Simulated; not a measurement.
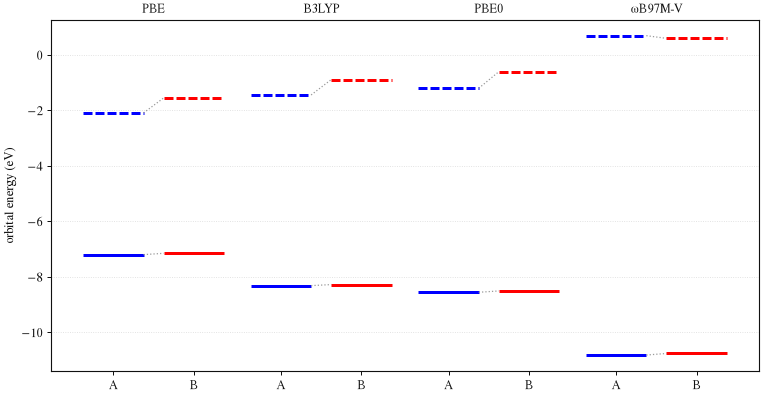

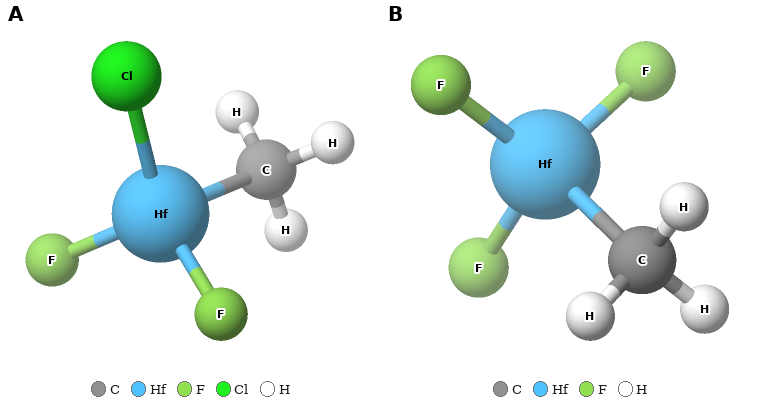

One change: A, CH₃ClF₂Hf (SMILES [CH3][Hf]([F])([F])[Cl]), becomes B, CH₃F₃Hf (SMILES [CH3][Hf]([F])([F])[F]). Cl on Hf is replaced by F. HOMO (solid) and LUMO (dashed) computed in def2-TZVPP at PBE0-D4/def2-TZVP geometries, both minima by their frequencies, gas phase. Empty levels above zero depend strongly on the basis.

> What does the change do to HOMO and LUMO?

PBE: the HOMO rises by 0.05 eV, the LUMO rises by 0.54 eV, and the separation goes from 5.11 to 5.60 eV. B3LYP: the HOMO rises by 0.04 eV, the LUMO rises by 0.55 eV, and the separation goes from 6.87 to 7.39 eV. PBE0: the HOMO rises by 0.05 eV, the LUMO rises by 0.60 eV, and the separation goes from 7.35 to 7.90 eV. ωB97M-V: the HOMO rises by 0.06 eV, the LUMO falls by 0.10 eV, and the separation goes from 11.51 to 11.36 eV.

> Do the functionals agree on the effect?

Not on every direction; the HOMO shift lies between 0.04 and 0.06 eV and the LUMO shift between −0.10 and 0.60 eV, while the separations themselves differ by up to 6.4 eV between functionals.

Caveats: core potentials past krypton; spin-orbit coupling is left out, and with Hf it can shift these values.
